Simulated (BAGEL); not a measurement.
# BCl2O (SMILES [O]B(Cl)Cl) at UHF/3-21G (density fitting with qzvpp-jkfit)

What is the vertical ionisation energy of BCl2O at UHF/3-21G (density fitting with qzvpp-jkfit)? 

Program for the calculation: BAGEL 1.2.2.

1 further run of the same task is left out (set aside as unsound or not needed).

### 1 Starting point

BCl2O: 4 atoms, total charge 0, spin state doublet. As SMILES, `[O]B(Cl)Cl`. Geometry: relaxed at PBE0-D4/def2-TZVP.

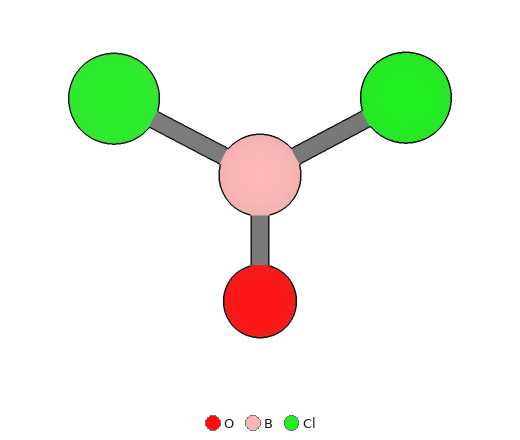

The structure, seen from a chosen angle (oxygen red, boron pink, chlorine green).

### 2 The energy at UHF/3-21G (density fitting with qzvpp-jkfit)

hf.json

```json
{ "bagel" : [

{
  "title" : "molecule",
  "basis" : "3-21g",
  "df_basis" : "qzvpp-jkfit",
  "angstrom" : "true",
  "geometry" : [
    { "atom" : "O", "xyz" : [       0.159300,      -1.173100,      -0.780100 ] },
    { "atom" : "B", "xyz" : [       0.021500,      -0.075700,      -0.045700 ] },
    { "atom" : "Cl", "xyz" : [      -1.514200,       0.187800,       0.737800 ] },
    { "atom" : "Cl", "xyz" : [       1.388900,       1.000900,       0.067700 ] }
  ]
},

{
  "title" : "uhf",
  "nopen" : 1
},

{
  "title" : "print",
  "file" : "orbitals.molden",
  "orbitals" : "true"
}

]}
```

Run with:

```console
$ BAGEL_NUM_THREADS=1 BAGEL hf.json > hf.out
```

Output:

```text
* using 1 threads per process

  ===============================================================
  ===============================================================

  *** Geometry ***

  { "atom" : "O", "xyz" : [      0.301033,     -2.216838,     -1.474175 ] },
  { "atom" : "B", "xyz" : [      0.040629,     -0.143052,     -0.086360 ] },
  { "atom" : "Cl", "xyz" : [     -2.861423,      0.354891,      1.394240 ] },
  { "atom" : "Cl", "xyz" : [      2.624641,      1.891427,      0.127934 ] },

  Number of auxiliary basis functions:      408

  Since a DF basis is specified, we compute 2- and 3-index integrals:
    o Being stored without compression. Storage requirement is 0.006 GB

  Number of basis functions:       44
  Number of electrons      :       47

    * METHOD: MOLECULE                             0.11

  *** Open-shell HF ***

  === Nuclear Repulsion ===
   171.6145203464

      * DIIS with orbital gradients will be used.

  === UHF iteration (3-21g) ===
      0      -1013.41663099          0.05556443           0.05
      1      -1013.50416353          0.05662316           0.05
      2      -1013.58598005          0.03838700           0.05
      3      -1013.65577750          0.00533676           0.05
      4      -1013.66496725          0.00183485           0.05
      5      -1013.66606666          0.00057100           0.05
      6      -1013.66617426          0.00013276           0.05
      7      -1013.66619685          0.00002413           0.05
      8      -1013.66620028          0.00000906           0.05
      9      -1013.66620120          0.00000541           0.05
     10      -1013.66620160          0.00000287           0.05
     11      -1013.66620171          0.00000090           0.05
     12      -1013.66620171          0.00000029           0.05
     13      -1013.66620171          0.00000014           0.05
     14      -1013.66620171          0.00000004           0.05
     15      -1013.66620171          0.00000002           0.05
     16      -1013.66620171          0.00000001           0.05
     17      -1013.66620171          0.00000001           0.05
    * SCF iteration converged.

    * S^2 (UHF) is 0.7589

    * Permanent dipole moment:
           (   -0.008734,     0.069405,     0.046487) a.u.

    * METHOD: UHF                                  0.97

    * METHOD: PRINT                                0.01

  ===============================================================
```

Run time: 1.2 s. Hardware: 1 thread of Arm Neoverse V1, shared host.

### 3 The singlet cation at the same level

input.json

```json
{ "bagel": [

{
  "title": "molecule",
  "basis": "3-21g",
  "df_basis": "qzvpp-jkfit",
  "angstrom": "true",
  "geometry": [
    { "atom": "O", "xyz": [       0.159300,      -1.173100,      -0.780100 ] },
    { "atom": "B", "xyz": [       0.021500,      -0.075700,      -0.045700 ] },
    { "atom": "Cl", "xyz": [      -1.514200,       0.187800,       0.737800 ] },
    { "atom": "Cl", "xyz": [       1.388900,       1.000900,       0.067700 ] }
  ]
},

{ "title": "hf", "charge": 1 },

{ "title": "print", "file": "orbitals.molden", "orbitals": "true" }

]}
```

Run with:

```console
$ BAGEL_NUM_THREADS=1 BAGEL input.json > input.out
```

Output:

```text
* using 1 threads per process

  ===============================================================
  ===============================================================

  *** Geometry ***

  { "atom" : "O", "xyz" : [      0.301033,     -2.216838,     -1.474175 ] },
  { "atom" : "B", "xyz" : [      0.040629,     -0.143052,     -0.086360 ] },
  { "atom" : "Cl", "xyz" : [     -2.861423,      0.354891,      1.394240 ] },
  { "atom" : "Cl", "xyz" : [      2.624641,      1.891427,      0.127934 ] },

  Number of auxiliary basis functions:      408

  Since a DF basis is specified, we compute 2- and 3-index integrals:
    o Being stored without compression. Storage requirement is 0.006 GB

  Number of basis functions:       44
  Number of electrons      :       47

    * METHOD: MOLECULE                             0.11

  *** RHF ***

  === Nuclear Repulsion ===
   171.6145203464

      * DIIS with orbital gradients will be used.

  === RHF iteration (3-21g) ===
      0      -1012.96356209          0.02392316           0.03
      1      -1012.98184813          0.03004704           0.02
      2      -1013.10574872          0.00399583           0.02
      3      -1013.11600550          0.00406380           0.02
      4      -1013.12350219          0.00202573           0.02
      5      -1013.12974057          0.00059928           0.02
      6      -1013.13040873          0.00025672           0.02
      7      -1013.13057250          0.00014829           0.02
      8      -1013.13059023          0.00009869           0.02
      9      -1013.13059420          0.00002086           0.02
     10      -1013.13059440          0.00000774           0.02
     11      -1013.13059443          0.00000202           0.02
     12      -1013.13059443          0.00000063           0.02
     13      -1013.13059443          0.00000031           0.02
     14      -1013.13059443          0.00000019           0.02
     15      -1013.13059443          0.00000010           0.02
     16      -1013.13059443          0.00000004           0.02
     17      -1013.13059443          0.00000002           0.02
     18      -1013.13059443          0.00000000           0.02
    * SCF iteration converged.

    * Permanent dipole moment:
           (   -0.084009,     0.669491,     0.448052) a.u.

    * METHOD: HF                                   0.54

    * METHOD: PRINT                                0.01

  ===============================================================
```

Run time: 0.78 s. Hardware: 1 thread of Arm Neoverse V1, shared host.

### 4 Summary of results

At UHF/3-21G (density fitting with qzvpp-jkfit):

| quantity | value |
| --- | --- |
| doublet BCl2O: total energy | -1013.66620 Eh |
| doublet BCl2O: dipole moment | 0.21 D |
| doublet BCl2O: ⟨S²⟩ | 0.759 |
| singlet cation: total energy | -1013.13059 Eh |
| singlet cation: HOMO energy | -19.89 eV |
| singlet cation: LUMO energy | -11.93 eV |
| singlet cation: HOMO–LUMO gap | 7.96 eV |
| vertical ionisation energy (to the singlet cation) | 14.575 eV |

The vertical ionisation energy comes to 14.57 eV (1406 kJ/mol). Only the singlet of the ionised species was computed; a triplet could lie lower.
